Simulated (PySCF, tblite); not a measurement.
# C₅H₁₄BNS₂: geometry, infrared bands and NMR shifts

What infrared bands and NMR shifts should C₅H₁₄BNS₂ (`CS[BH-]([NH2+]C1CC1)SC`) show?

The runs use tblite 0.8.0 and PySCF 2.14.0, with density-fitted response routines of our own; the level of theory stands in each step. All values are computed, except where a source is named. Atoms count from 0, in the outputs and in this text.

## Step 1: The starting structure

23 atoms, charge 0, multiplicity 1; geometry from: force field or distance geometry start.

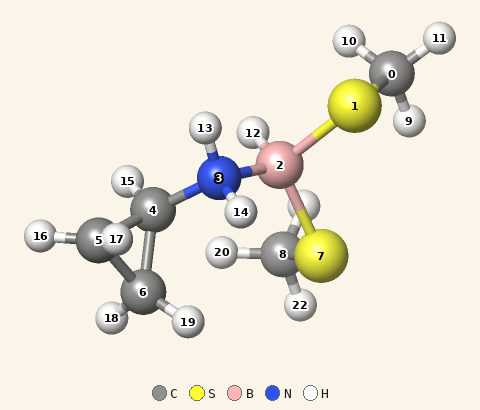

The starting geometry (carbon grey, sulfur yellow, boron pink, nitrogen blue, hydrogen white), atoms numbered.

## Step 2: Relaxing the molecule with GFN2-xTB

The job: settings as JSON, then the geometry in Å.

```
{"job": {"kind": "relax", "xc": "GFN2-xTB", "basis": "xTB"}, "charge": 0, "multiplicity": 1}
C      3.359800     1.281600    -0.117100
S      1.866300     1.965200     0.693200
B      0.701400     0.566800     0.149300
N     -0.766600     1.085400     0.219200
C     -1.679400     0.150200    -0.454400
C     -3.151800     0.411400    -0.158900
C     -2.452100    -0.801600     0.432500
S      0.940300    -0.922600     1.314700
C      1.153500    -2.168600    -0.006200
H      3.570700     0.265900     0.271100
H      3.197400     1.247500    -1.217000
H      4.212000     1.940900     0.103900
H      0.944000     0.289100    -0.976100
H     -0.818500     2.000500    -0.262600
H     -1.027900     1.230100     1.234100
H     -1.468600    -0.142400    -1.501100
H     -3.840400     0.173700    -0.985000
H     -3.359000     1.209600     0.582100
H     -2.724300    -1.761300    -0.045700
H     -2.246100    -0.726300     1.531900
H      0.244400    -2.191700    -0.650600
H      2.043300    -1.921200    -0.615500
H      1.297000    -3.155300     0.468500
```

Started as:

```
$ OMP_NUM_THREADS=1 python probes_run.py task.json out
```

One launch serves the whole session: the jobs run in the order shown.

Output:

```text
step      E/eV     max force
  0    -774.91156    1.493
  1    -775.11038    0.989
  2    -775.25336    0.577
  3    -775.28039    0.438
  4    -775.32052    0.383
  5    -775.33841    0.342
  6    -775.35068    0.227
  7    -775.35662    0.171
  8    -775.36216    0.150
  9    -775.36673    0.147
 10    -775.37117    0.171
 11    -775.37581    0.187
 12    -775.38141    0.171
 13    -775.38724    0.173
 14    -775.39214    0.147
 15    -775.39590    0.124
 16    -775.39901    0.119
 17    -775.40168    0.114
 18    -775.40411    0.157
 19    -775.40665    0.159
 20    -775.40962    0.142
 21    -775.41276    0.122
 22    -775.41533    0.098
 23    -775.41731    0.103
 24    -775.41918    0.135
 25    -775.42112    0.154
 26    -775.42282    0.111
 27    -775.42397    0.069
 28    -775.42478    0.062
 29    -775.42567    0.090
 30    -775.42682    0.112
 31    -775.42807    0.084
 32    -775.42920    0.065
 33    -775.43031    0.087
 34    -775.43168    0.102
 35    -775.43337    0.124
 36    -775.43506    0.110
 37    -775.43633    0.069
 38    -775.43736    0.066
 39    -775.43863    0.094
 40    -775.44035    0.132
 41    -775.44211    0.120
 42    -775.44341    0.064
 43    -775.44434    0.064
 44    -775.44527    0.093
 45    -775.44637    0.098
 46    -775.44736    0.069
 47    -775.44802    0.049
 48    -775.44850    0.050
 49    -775.44906    0.070
 50    -775.44963    0.059
 51    -775.45001    0.033
 52    -775.45019    0.037
 53    -775.45030    0.036
 54    -775.45045    0.033
 55    -775.45075    0.038
 56    -775.45096    0.032
 57    -775.45113    0.030
 58    -775.45128    0.030
 59    -775.45145    0.030
 60    -775.45163    0.039
 61    -775.45181    0.040
 62    -775.45203    0.036
 63    -775.45230    0.040
 64    -775.45264    0.060
 65    -775.45301    0.069
 66    -775.45337    0.056
 67    -775.45369    0.035
 68    -775.45398    0.035
 69    -775.45431    0.047
 70    -775.45477    0.070
 71    -775.45538    0.081
 72    -775.45609    0.069
 73    -775.45678    0.055
 74    -775.45734    0.062
 75    -775.45754    0.103
 76    -775.45833    0.065
 77    -775.45899    0.046
 78    -775.45981    0.048
 79    -775.46064    0.056
 80    -775.46128    0.044
 81    -775.46163    0.041
 82    -775.46185    0.035
 83    -775.46205    0.031
 84    -775.46219    0.025
 85    -775.46229    0.022
 86    -775.46238    0.022
 87    -775.46248    0.029
 88    -775.46258    0.029
 89    -775.46272    0.025
 90    -775.46284    0.022
 91    -775.46293    0.020
 92    -775.46301    0.021
 93    -775.46307    0.016
 94    -775.46311    0.016
 95    -775.46315    0.014
 96    -775.46318    0.011
 97    -775.46321    0.011
 98    -775.46324    0.011
 99    -775.46326    0.011
100    -775.46327    0.007
```

The steps of the relaxation: (not every step is listed)

| step | energy from step 0 (eV) | largest force (eV/Å) |
| --- | --- | --- |
| 0 | 0.0000 | 1.4929 |
| 1 | -0.1988 | 0.9893 |
| 2 | -0.3418 | 0.5766 |
| 3 | -0.3688 | 0.4375 |
| 4 | -0.4090 | 0.3827 |
| 5 | -0.4268 | 0.3424 |
| 6 | -0.4391 | 0.2268 |
| 7 | -0.4451 | 0.1708 |
| 8 | -0.4506 | 0.1501 |
| 16 | -0.4874 | 0.1190 |
| 24 | -0.5076 | 0.1348 |
| 32 | -0.5176 | 0.0654 |
| 40 | -0.5288 | 0.1325 |
| 48 | -0.5369 | 0.0500 |
| 56 | -0.5394 | 0.0316 |
| 64 | -0.5411 | 0.0597 |
| 72 | -0.5445 | 0.0695 |
| 80 | -0.5497 | 0.0439 |
| 88 | -0.5510 | 0.0286 |
| 95 | -0.5516 | 0.0140 |
| 96 | -0.5516 | 0.0114 |
| 97 | -0.5516 | 0.0114 |
| 98 | -0.5517 | 0.0114 |
| 99 | -0.5517 | 0.0108 |
| 100 | -0.5517 | 0.0070 |

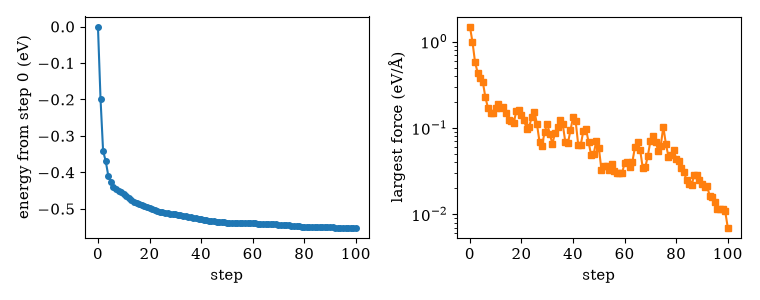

Energy and largest force along the relaxation.

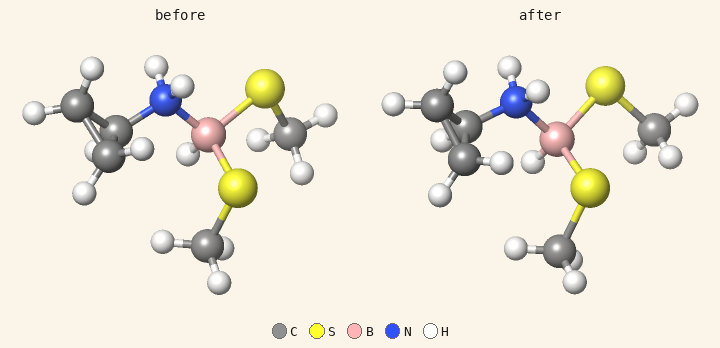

The geometry before (left) and after (right).

Distances of close pairs at the start and the end, largest changes first:

| bond | before (Å) | after (Å) | change (Å) |
| --- | --- | --- | --- |
| B2–N3 | 1.558 | 1.633 | +0.075 |
| C6–H19 | 1.121 | 1.079 | -0.042 |
| N3–H14 | 1.058 | 1.022 | -0.036 |
| C5–H17 | 1.109 | 1.080 | -0.029 |
| C8–H20 | 1.115 | 1.086 | -0.028 |
| C6–H18 | 1.106 | 1.079 | -0.028 |
| C4–C5 | 1.524 | 1.498 | -0.026 |
| C0–H10 | 1.112 | 1.087 | -0.025 |

The end geometry stands in the next job.

## Step 3: Harmonic vibrations with GFN2-xTB

The job: settings as JSON, then the geometry in Å.

```
{"job": {"kind": "ir", "xc": "GFN2-xTB", "basis": "xTB"}, "charge": 0, "multiplicity": 1}
C      3.459313     1.403684     0.095295
S      1.796745     2.123642     0.135760
B      0.762684     0.543676    -0.212572
N     -0.759240     1.091816     0.011544
C     -1.837583     0.264113    -0.504840
C     -3.204391     0.390917     0.095798
C     -2.375601    -0.832518     0.356540
S      1.014665    -0.843375     1.072817
C      1.068365    -2.305333    -0.007098
H      3.509293     0.604270     0.829821
H      3.656170     1.019770    -0.902660
H      4.162791     2.191795     0.342729
H      0.892710     0.148560    -1.319043
H     -0.795752     2.030607    -0.390773
H     -0.858130     1.191445     1.023569
H     -1.740224     0.096795    -1.569540
H     -4.060304     0.309014    -0.555187
H     -3.341397     1.094129     0.903437
H     -2.660192    -1.760043    -0.114525
H     -1.937986    -0.962816     1.334173
H      0.145997    -2.374883    -0.576339
H      1.920187    -2.226857    -0.676010
H      1.177126    -3.171424     0.637181
```

Output:

```text
mode    cm-1     km/mol
  1      33.9      0.05
  2      43.2      5.93
  3      55.8      4.78
  4      75.6      3.09
  5     107.5      7.69
  6     113.7      1.78
  7     133.6      2.80
  8     152.1      8.29
  9     200.7      4.88
 10     214.2      0.88
 11     240.1      6.31
 12     286.0      3.88
 13     388.3      7.65
 14     416.9     19.92
 15     565.8     11.09
 16     616.1     20.71
 17     716.4     57.06
 18     735.0     11.89
 19     744.2      4.89
 20     772.8     47.30
 21     794.1     11.85
 22     860.4      0.04
 23     872.6      6.95
 24     945.9      1.71
 25     952.3     13.49
 26     956.8      5.13
 27     962.3      5.61
 28     972.0     12.69
 29     982.2     30.30
 30    1004.0    106.84
 31    1023.1    109.66
 32    1068.2      4.93
 33    1076.8      1.52
 34    1089.1      3.55
 35    1108.2     26.39
 36    1144.5      0.33
 37    1189.8     92.64
 38    1208.1    150.65
 39    1246.8      9.19
 40    1317.6      5.12
 41    1319.0      5.22
 42    1378.7     24.18
 43    1433.7      3.80
 44    1455.1      4.78
 45    1457.3      1.78
 46    1460.6      3.88
 47    1462.5      4.15
 48    1475.7     53.09
 49    1486.1     15.20
 50    2523.1     95.78
 51    3011.8     12.89
 52    3019.5      9.23
 53    3022.5     15.71
 54    3027.0     13.86
 55    3053.9     11.16
 56    3055.0      8.07
 57    3069.5      5.57
 58    3095.4     13.22
 59    3103.9      5.33
 60    3109.6      6.59
 61    3125.1     23.69
 62    3289.0     10.30
 63    3309.1     14.29
```

Which atoms move in the most intense modes:

| cm⁻¹ | km/mol | atoms |
| --- | --- | --- |
| 716 | 57.1 | B2 47 %, N3 28 % |
| 773 | 47.3 | B2 18 %, H14 17 %, N3 15 %, H13 15 % |
| 1004 | 106.8 | H12 33 %, C4 16 %, H17 16 %, C6 12 % |
| 1023 | 109.7 | H12 49 % |
| 1190 | 92.6 | C4 29 %, H13 24 %, N3 16 % |
| 1208 | 150.7 | H14 39 %, H13 30 %, C4 12 % |
| 1476 | 53.1 | H14 43 %, H13 42 % |
| 2523 | 95.8 | H12 93 % |

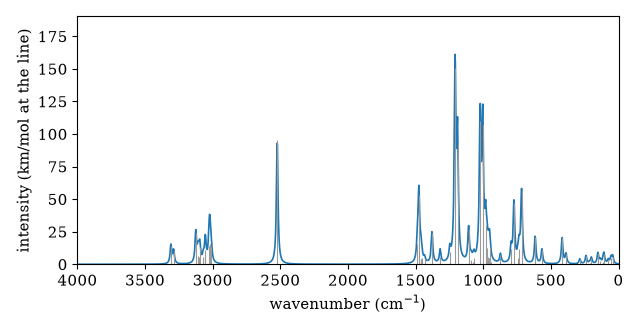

The infrared spectrum from these modes, unscaled. Lines are broadened to a width of 14 cm⁻¹ (Lorentzian).

## Step 4: Nuclear shieldings: PBE0/pcSseg-1

Settings changed since step 3:

```diff
@@ -1,2 +1,2 @@
-{"job": {"kind": "ir", "xc": "GFN2-xTB", "basis": "xTB"}, "charge": 0, "multiplicity": 1}
+{"job": {"kind": "nmr", "xc": "PBE0", "basis": "pcSseg-1"}, "charge": 0, "multiplicity": 1}
 C      3.459313     1.403684     0.095295
```

With the program's defaults for keys left out, this is: GIAO PBE0/pcSseg-1 NMR shielding, non-relativistic, gas phase.

Output:

```text
coarse grid: 19512 points
cycle   1  E = -1074.1633022183  dE =  9.772e-01  |g| = 4.321e-01  |ddm| = 4.215e+00
cycle   2  E = -1074.1748677844  dE = -1.157e-02  |g| = 4.321e-01  |ddm| = 1.162e+00
cycle   3  E = -1074.2220852488  dE = -4.722e-02  |g| = 7.276e-02  |ddm| = 5.025e-01
cycle   4  E = -1074.2230590243  dE = -9.738e-04  |g| = 3.269e-02  |ddm| = 9.744e-02
cycle   5  E = -1074.2233010347  dE = -2.420e-04  |g| = 6.047e-03  |ddm| = 4.071e-02
cycle   6  E = -1074.2233091377  dE = -8.103e-06  |g| = 2.465e-03  |ddm| = 1.066e-02
final grid: 176944 points
cycle   7  E = -1074.2781114873  dE = -6.811e-05  |g| = 1.366e-02  |ddm| = 4.685e-02
cycle   8  E = -1074.2780860667  dE =  2.542e-05  |g| = 1.697e-02  |ddm| = 3.074e-02
cycle   9  E = -1074.2781584142  dE = -7.235e-05  |g| = 1.045e-03  |ddm| = 1.856e-02
cycle  10  E = -1074.2781586620  dE = -2.478e-07  |g| = 3.243e-04  |ddm| = 1.523e-03
cycle  11  E = -1074.2781586849  dE = -2.290e-08  |g| = 8.652e-05  |ddm| = 3.371e-04
cycle  12  E = -1074.2781586867  dE = -1.789e-09  |g| = 2.876e-05  |ddm| = 1.400e-04
cycle  13  E = -1074.2781586869  dE = -2.024e-10  |g| = 5.573e-06  |ddm| = 3.618e-05
converged SCF energy = -1074.2781586869

GIAO shielding tensors (ppm)
atom      isotropic    diamagn.    paramagn.     s11        s22        s33       span
  0 C      170.192     250.587     -80.395    156.332    165.453    188.792     32.460
  1 S      681.948    1060.617    -378.669    544.003    648.154    853.687    309.685
  2 B      100.779     189.283     -88.504     85.445    107.167    109.725     24.279
  3 N      177.044     321.993    -144.948    149.362    186.115    195.656     46.294
  4 C      157.005     242.404     -85.399    120.132    137.377    213.507     93.375
  5 C      180.330     259.581     -79.251    147.335    177.415    216.239     68.904
  6 C      178.241     248.365     -70.124    143.829    181.047    209.847     66.018
  7 S      655.920    1061.266    -405.347    555.536    651.380    760.842    205.306
  8 C      167.101     251.726     -84.625    151.584    163.062    186.657     35.073
  9 H       29.120      31.472      -2.352     22.751     29.735     34.874     12.123
 10 H       29.751      30.564      -0.813     24.552     27.015     37.686     13.134
 11 H       29.892      28.638       1.254     23.950     26.806     38.920     14.970
 12 H       28.086      33.490      -5.404     25.888     28.917     29.454      3.565
 13 H       27.744      32.012      -4.268     18.947     28.986     35.300     16.353
 14 H       29.577      34.657      -5.080     24.557     29.573     34.602     10.045
 15 H       29.260      30.645      -1.385     22.834     27.951     36.996     14.162
 16 H       31.061      29.846       1.215     24.914     26.451     41.820     16.906
 17 H       31.427      31.549      -0.122     25.370     29.343     39.569     14.199
 18 H       30.669      29.816       0.853     24.968     26.935     40.103     15.135
 19 H       29.557      31.022      -1.465     23.504     28.205     36.961     13.457
 20 H       29.604      33.473      -3.868     23.045     30.194     35.575     12.530
 21 H       29.489      31.367      -1.878     23.259     28.008     37.200     13.942
 22 H       29.878      30.388      -0.510     24.741     26.370     38.524     13.783
```

It took 81 s on 1 thread of Arm Neoverse V1, shared host; peak memory 1.1 GiB.

Shifts follow as δ = σ(reference) − σ, with reference shieldings (ppm) from runs at the same level and on the same kind of geometry: 1H TMS 31.72, 13C TMS 186.9, 15N NH3 267.7, 11B BF3·OEt2 100.1, 33S CS2 504. The references are single molecules in the gas phase, so shifts against H2O, NH3, PH3, H3PO4 or CFCl3 are not on the usual liquid scales and can be off by tens of ppm. Atoms listed in one row are averaged.

| atoms | environment | σ (ppm) | δ (ppm) | δ scaled to CDCl3 |
| --- | --- | --- | --- | --- |
| C4 | three-membered-ring carbon | 157.0 | 29.9 | 27.3 |
| C0, C8 | methyl carbon bonded to S | 168.6 | 18.3 | 11.5 |
| C5, C6 | three-membered-ring carbon | 179.3 | 7.6 | 5.5 |
| H12 | hydrogen on a boron bonded to N, 2 S | 28.09 | 3.63 | – |
| H13, H14 | hydrogen on a donor nitrogen of a Lewis adduct | 28.66 | 3.06 | – |
| H15 | hydrogen on a three-membered-ring carbon | 29.26 | 2.46 | 2.42 |
| H9, H10, H11, H20, H21, H22 | hydrogen on a methyl carbon bonded to S | 29.62 | 2.09 | 2.08 |
| H17, H19 | hydrogen on a three-membered-ring carbon | 30.49 | 1.23 | 1.26 |
| H16, H18 | hydrogen on a three-membered-ring carbon | 30.87 | 0.85 | 0.91 |
| S1, S7 | sulfur bonded to C, B | 669 | -165 | – |
| B2 | boron bonded to N, 2 S, H | 100.8 | -0.7 | – |
| N3 | donor nitrogen of a Lewis adduct | 177.0 | 90.7 | – |

The scaled column applies a straight-line fit of computed shieldings to shifts measured in CDCl3, with any fitted terms for Cl, Br or S neighbours (root-mean-square error 0.16 ppm for H, 1.9 ppm for C).

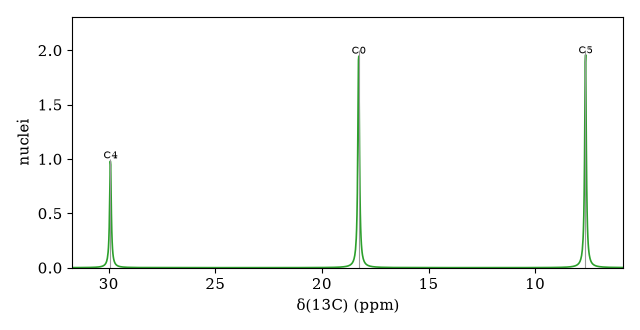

13C lines at the computed shifts, without couplings. Lines are broadened to a width of 0.09 ppm (Lorentzian).

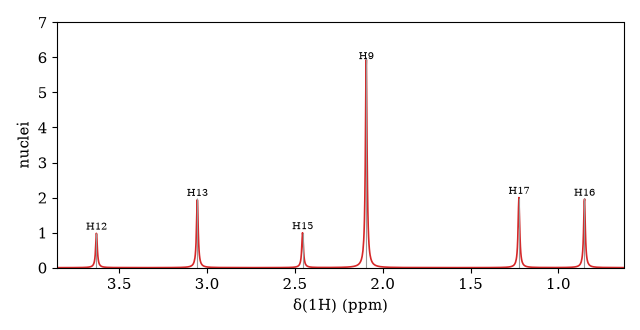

1H lines at the computed shifts, without couplings. Lines are broadened to a width of 0.01 ppm (Lorentzian).

The run also stored atomic charges by several schemes (e):

| atoms | Mulliken | IAO | Hirshfeld | ESP fit |
| --- | --- | --- | --- | --- |
| C0, C8 | -0.36 | -0.49 | -0.13 | -0.26 |
| S1, S7 | -0.30 | -0.10 | -0.13 | -0.38 |
| B2 | 0.10 | -0.21 | 0.00 | 0.24 |
| N3 | -0.37 | -0.28 | -0.04 | -0.80 |
| C4 | -0.12 | -0.04 | 0.03 | 0.34 |
| C5, C6 | -0.19 | -0.30 | -0.08 | -0.31 |

Mulliken charges:

C0 -0.37; S1 -0.33; B2 0.10; N3 -0.37; C4 -0.12; C5 -0.19; C6 -0.18; S7 -0.28; C8 -0.36; H9 0.16; H10 0.14; H11 0.14; H12 0.05; H13 0.24; H14 0.23; H15 0.16; H16 0.14; H17 0.14; H18 0.15; H19 0.16; H20 0.13; H21 0.15; H22 0.14

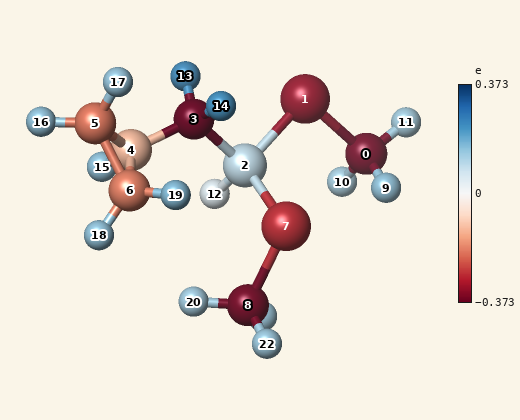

Mulliken charges, as colours on the atoms.

Mayer bond orders: C0–S1 1.01, S1–B2 0.97, B2–N3 0.58, N3–C4 0.93, C4–C5 0.97, C5–C6 0.96, B2–S7 0.95, S7–C8 0.99, C6–C4 0.96.

Ring of atoms C4, C5, C6: NICS(0) -41.6, NICS(1) -8.5, NICS(1)zz -20.9 ppm (means of both faces).

The two faces differ (NICS(1)zz -23.7 and -18.2 ppm).

In rings of three or four atoms NICS is ruled by the nearby σ bonds, so it says little on aromaticity.

Orbitals, density, ELF and potential are computed afterwards from the orbital file.

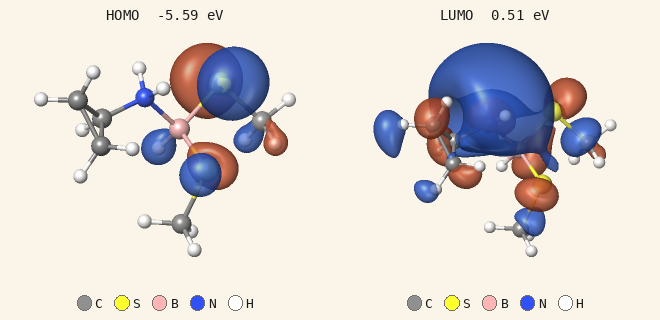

Frontier orbitals at PBE0/pcSseg-1; each surface holds 70 % of the orbital's density, blue and red mark the sign.

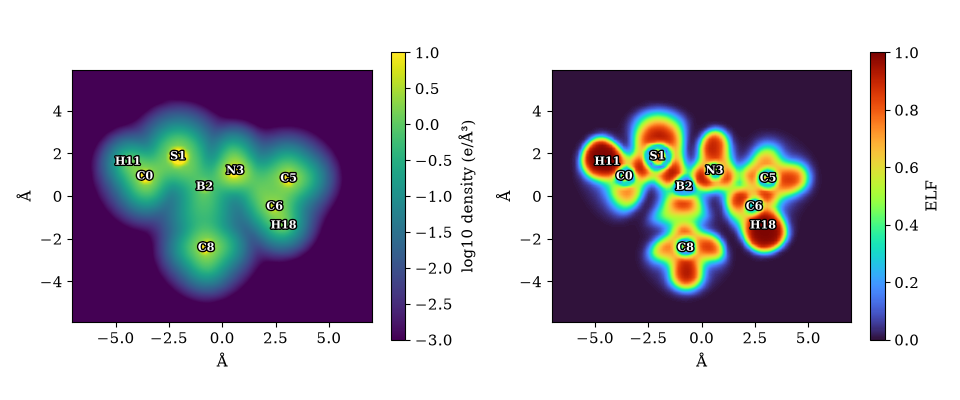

Density (left) and ELF (right) in a plane through or near 9 of the atoms.

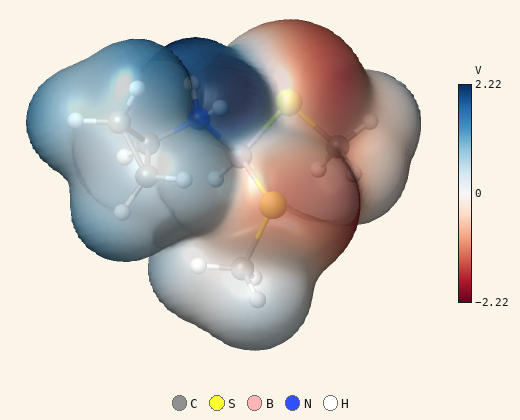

The potential that a unit positive charge feels on the 0.002 e/bohr³ surface, from -1.53 V near S1 to 2.22 V near H14.

## Step 5: What came out

```
                                                               quantity                                   value
                              strongest single infrared mode (GFN2-xTB)                   1208 cm⁻¹, 151 km/mol
                                           zero-point energy (GFN2-xTB)                          118.8 kcal/mol
13C shifts against TMS (PBE0/pcSseg-1, means over atoms taken as alike)                     29.9, 18.3, 7.6 ppm
 1H shifts against TMS (PBE0/pcSseg-1, means over atoms taken as alike)  3.63, 3.06, 2.46, 2.09, 1.23, 0.85 ppm
33S shifts against CS2 (PBE0/pcSseg-1, means over atoms taken as alike)                                -165 ppm
                            11B shifts against BF3·OEt2 (PBE0/pcSseg-1)                                -0.7 ppm
                                 15N shifts against NH3 (PBE0/pcSseg-1)                                90.7 ppm
                                  surface potential, least and greatest                      -1.53 V and 2.22 V
```

In words: Relaxing lowered the energy by 0.552 eV in 100 steps; the close pair that moved most is B2–N3, from 1.558 to 1.633 Å. No mode is imaginary among the 63: a minimum at this level. The strongest single mode, at 1208 cm⁻¹, is carried by H14, H13, C4. GFN2-xTB is a fitted tight-binding method: band positions and strengths are rough. Its intensities can rank the bands wrongly. At PBE0/pcSseg-1: The widest tensor belongs to S1, S7: span 257 ppm, with a paramagnetic part of -392 ppm.
